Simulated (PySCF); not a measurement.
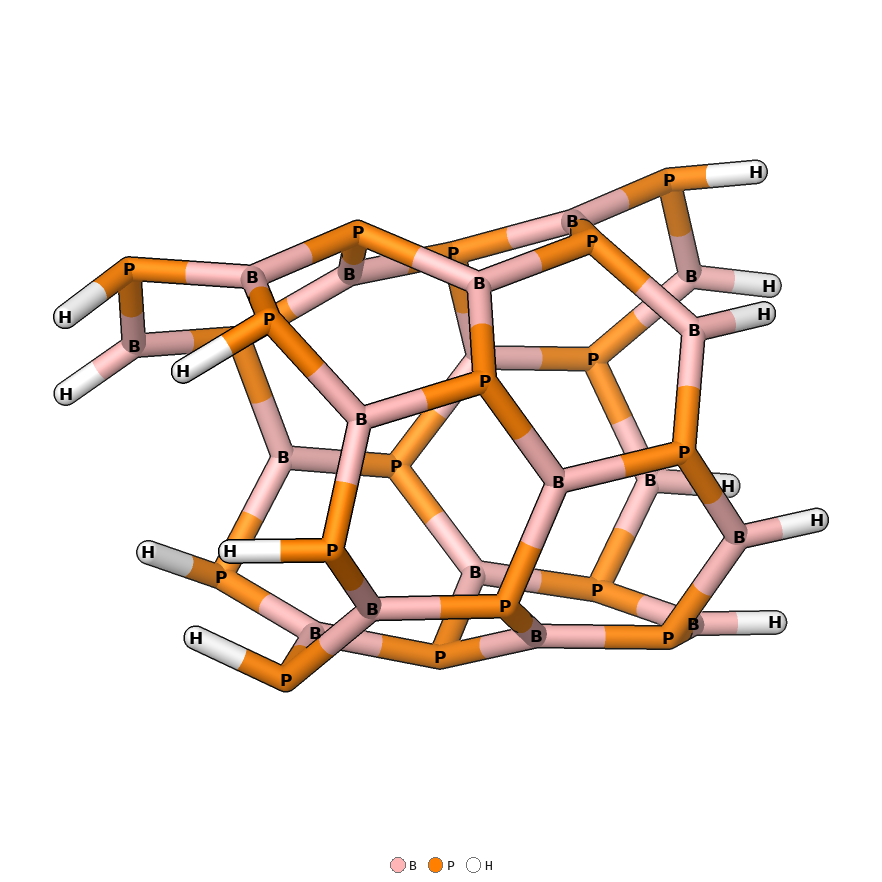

Computed geometry: GFN2-xTB optimisation. No frequency run is at hand to confirm it as a minimum. Method: PBE/6-31G*, gas phase (PySCF 2.14.0). Excitations: vertical, linear response.

What does the calculation give?

The species is B₁₈H₁₂P₁₈.
- dipole moment: 2.04 D
- HOMO energy (Kohn–Sham orbital): −5.47 eV
- LUMO energy (Kohn–Sham orbital): −4.05 eV
- HOMO–LUMO gap: 1.42 eV
- mean static polarisability: 674.1 bohr³
- lowest vertical singlet excitation: 1.47 eV
- its oscillator strength: 0.000

The geometry is semi-empirical. Around B, P such bond lengths and angles can be off by a tenth of an ångström or more and by several degrees, and values that hang on the shape move with them.

Time and hardware: the TDDFT PBE/6-31G* run behind this (48 atoms in its input) took 2.3 min (wall time) on 4 threads of Arm Neoverse N1, with a peak memory of 3 GiB. The host was shared with other jobs.
